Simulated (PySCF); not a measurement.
## Electronic structure of ICl (SMILES ClI) in real space

Input

```
{"job": {"kind": "sp", "xc": "wB97X", "basis": "ma-def2-TZVP", "d3": "d3bj", "grid": 2}, "charge": 0, "multiplicity": 1}
Cl     1.182195    -0.006192    -0.005242
I     -1.176643     0.008683    -0.023078
```

Command:

```sh
OMP_NUM_THREADS=1 python redox_run.py task.json out
```

Geometry: PBE0-D3(BJ)/ma-def2-SVP; core potentials replace the inner electrons of I.

The calculation used PySCF, DFT single point, gas phase, functional wB97X.

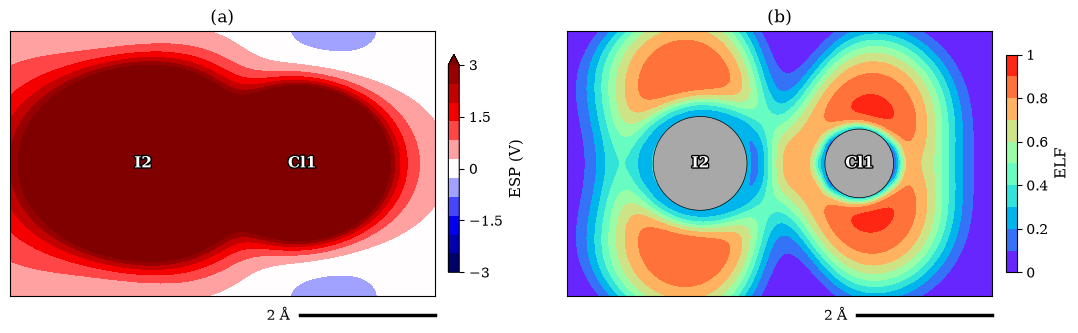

Figure 1. (a) molecular electrostatic potential; (b) electron localisation function on a plane that holds the molecular axis. Grey discs cover the atomic cores in the ELF map.

Question: Read the bonding off the picture.

Answer:
- The plane passes through Cl and I nuclei.
- I–Cl (2.36 Å): the ELF peaks at about 0.80 between the atoms: localised, covalent bonding.
- The ELF also peaks beside I2 and Cl1, away from the bonds: lone-pair regions.
- In this plane, outside the dense part of the molecule, the potential is most negative (−0.4 V) near Cl1.

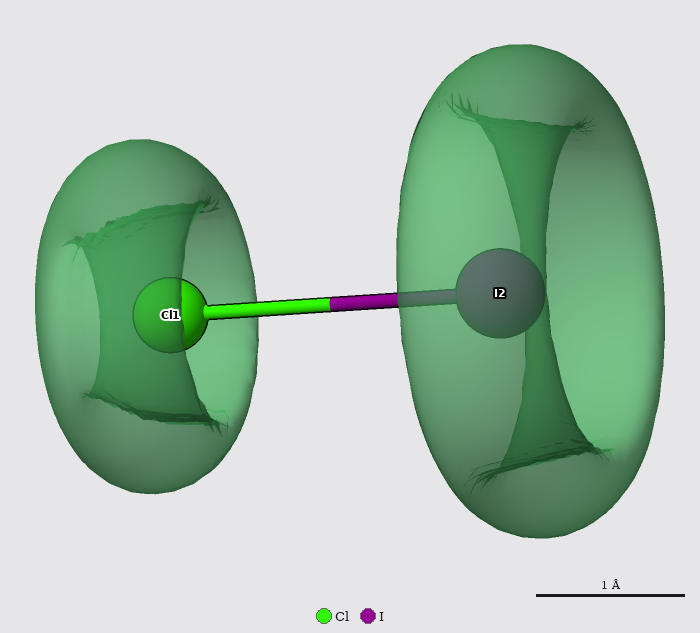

Figure 2. Isosurface of the electron localisation function at 0.85 (green), seen from one side. Core shells and regions of very low density are left out.

Question: Describe the localisation domains.

Answer: The surface consists of one ring or bowl of non-bonding electrons around I and one region wrapped around Cl (its lone pairs, merged into a ring or cap).

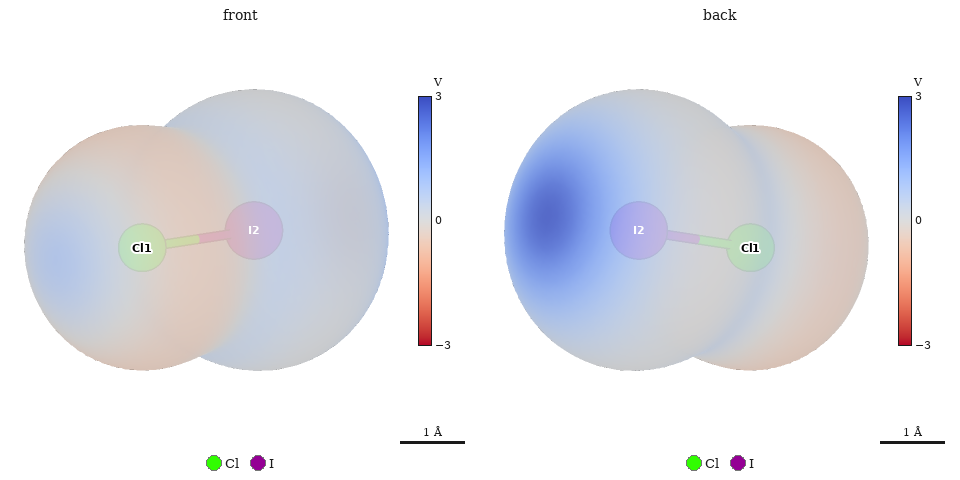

Figure 3. The electrostatic potential painted on the density surface at 0.002 e/bohr³, seen from the front and from behind; the colour scale runs from red (negative) to blue (positive).

Question: Where is the surface potential most negative and most positive?

Answer: The most negative region (about −0.4 V, or −9 kcal/mol for a unit charge) lies over Cl1, the most positive (about +2.6 V, or +60 kcal/mol for a unit charge) over I2. Cl1 shows a σ-hole: about +0.8 V, or +18 kcal/mol for a unit charge at the tip opposite its bond, against about −0.4 V, or −9 kcal/mol for a unit charge on its flanks. I2 shows a σ-hole: about +2.6 V, or +60 kcal/mol for a unit charge at the tip opposite its bond, against about +0.1 V on its flanks.

Question: How polar is the molecule by this calculation?

Answer: Its dipole moment is 1.38 D.

Time and hardware: the PySCF run behind this (2 atoms in its input) took 4.7 s of wall time on one thread of Intel Xeon Platinum 8259CL, with a peak memory of 0.48 GiB. The host was shared, so the time is rough.
